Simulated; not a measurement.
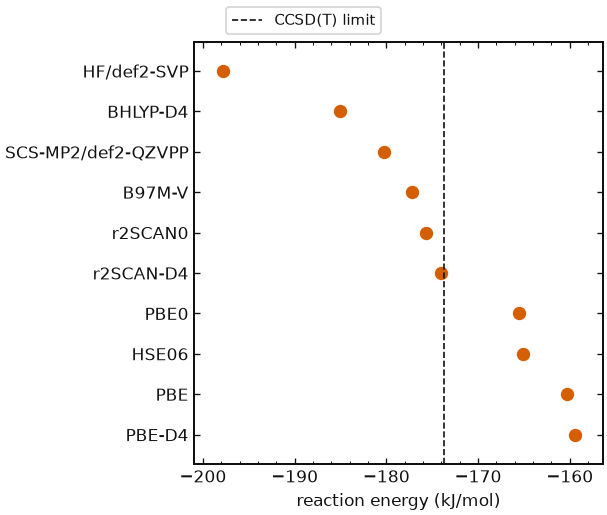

Electronic reaction energy of C₂H₆AlBr (C[CH2][AlH][Br]) + SiH₄O (O[SiH3]) → AlSiH₄OBr ([SiH3][O][AlH][Br]) + C₂H₆ (CC) (SMILES in brackets) at several levels (functionals in def2-TZVPP unless a basis is named), isolated molecules at PBE0-D4 triple-zeta geometries, minima by their frequencies, no zero-point or thermal terms. The line is frozen-core CCSD(T) at the basis limit (MP2 extrapolated from triple and quadruple zeta, plus CCSD(T) less MP2 in a smaller set). No dispersion term is added to r2SCAN0, PBE0, HSE06 and PBE. The distance of HF/def2-SVP and SCS-MP2/def2-QZVPP to the limit includes basis error.

Question: Which level comes closest to the line (CCSD(T) limit), and which misses most?

Answer: Closest r2SCAN-D4 (−174.1 kJ/mol), against −173.7 kJ/mol; farthest HF/def2-SVP (−197.9 kJ/mol).

Question: Give the values.

Answer:
```tsv
level	kJ/mol	less CCSD(T) limit
HF/def2-SVP	−197.9	−24.2
BHLYP-D4	−185.0	−11.3
SCS-MP2/def2-QZVPP	−180.3	−6.6
B97M-V	−177.2	−3.5
r2SCAN0	−175.7	−2.0
r2SCAN-D4	−174.1	−0.4
PBE0	−165.5	8.1
HSE06	−165.1	8.6
PBE	−160.3	13.4
PBE-D4	−159.5	14.2
CCSD(T) limit	−173.7	0.0
```

Note: no scalar relativity up to krypton; outer-core shells are correlated without core-valence functions, which makes the correlated values less sure; one conformer of each flexible molecule.
